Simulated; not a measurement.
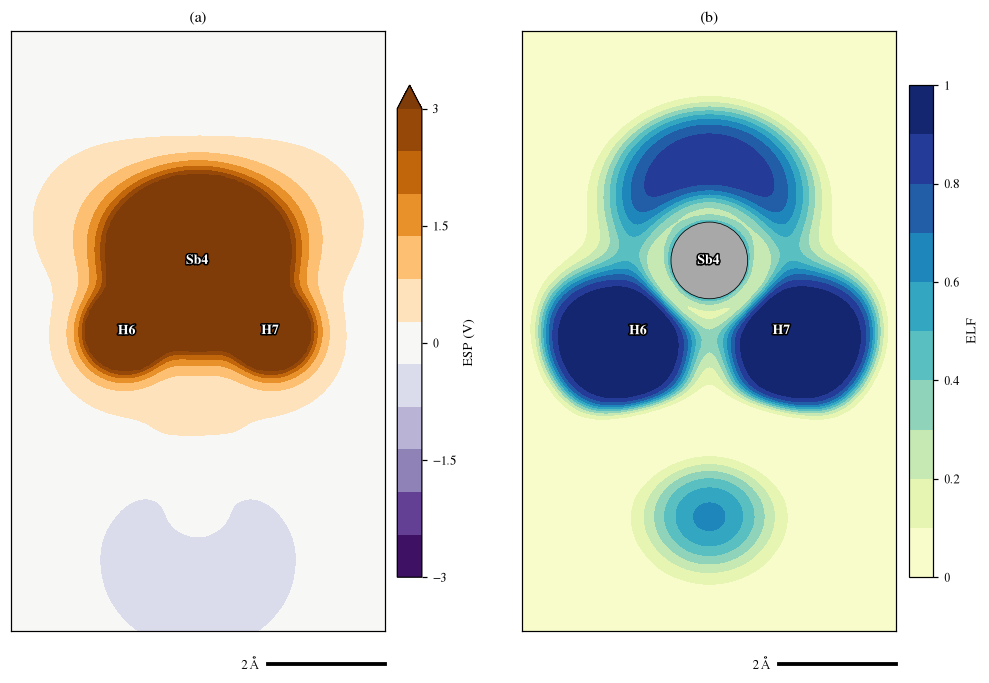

The picture shows: CO2···H3Sb (SMILES O=C=O.[SbH3]). (a) molecular electrostatic potential; (b) electron localisation function on the plane of atoms H6, Sb4 and H7. Grey discs cover the atomic cores in the ELF map.

Geometry: PBE0-D4/def2-TZVP; core potentials replace the inner electrons of Sb.

Method: RKS PBE0-D4/def2-TZVPPD.

Input

```
crystal:
  periodic: [false, false, false]
  atoms:
    - {symbol: O, position_ang: [-1.093512, -0.057732, -1.905807]}
    - {symbol: C, position_ang: [0.046079, -0.052447, -2.109563]}
    - {symbol: O, position_ang: [1.183311, -0.047176, -2.315939]}
    - {symbol: Sb, position_ang: [-0.737011, 0.036874, 1.756121]}
    - {symbol: H, position_ang: [0.538787, 0.078206, 2.891651]}
    - {symbol: H, position_ang: [0.019241, 1.242700, 0.810789]}
    - {symbol: H, position_ang: [0.043106, -1.200524, 0.872848]}
basis:
  gaussian: {orbitals: "def2-TZVPPD.json"}
hamiltonian: {xc: pbe0, dispersion: d4}
output: {orbitals: {seedname: orbitals}}
```

Run with:

```sh
dft run in.yaml --threads 4 --pin off --events-out ev --progress --plain --max-ram 9574MiB
```

Q: Describe what can be read from this map.

A: The plane passes through Sb and H nuclei.
Sb–H (1.71 Å): the ELF climbs to about 1 towards the hydrogen.
Outside the dense part of the complex the potential is most negative (−0.6 V) near O3, which lies off the plane.

The PBE0-D4/def2-TZVPPD run behind this (7 atoms in its input) needed 0.95 s of wall time on 4 threads of AMD EPYC 9R45. The host was shared, so the time is rough. The program was a development build.
